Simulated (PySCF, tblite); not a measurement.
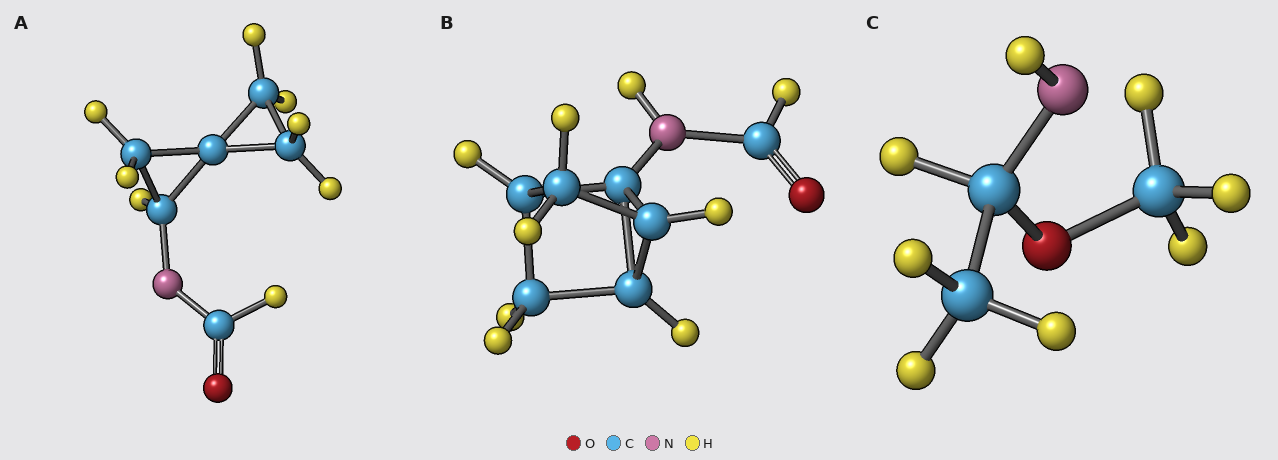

Source: calculation with PySCF and tblite.

```xyz
16
charge 0, multiplicity 2
O     3.5934    0.1523    0.4289
C     2.4709   -0.0584    0.0342
N     1.6261   -1.0068    0.2732
C     0.2891   -1.1678    0.0701
C    -0.7159   -0.6083    1.0953
C    -0.6600   -0.0288   -0.2497
C    -1.5883    0.2751   -1.3575
C    -0.5723    1.2980   -0.8854
H     2.0671    0.6505   -0.7548
H     0.0403   -2.1301   -0.3711
H    -0.2960   -0.0430    1.9149
H    -1.5481   -1.2425    1.3636
H    -1.4233   -0.1890   -2.3187
H    -2.6316    0.4318   -1.1233
H    -0.9136    2.1573   -0.3255
H     0.2545    1.5186   -1.5474
```

**Which picture belongs to the input above?**

A. The file holds C6H8NO, `O=C[N][C@H]1CC12CC2`.

Wall-clock times: PySCF (16 atoms), 76 s, on one thread of Arm Neoverse V1 or Arm Neoverse V2. The hosts were shared with other jobs.
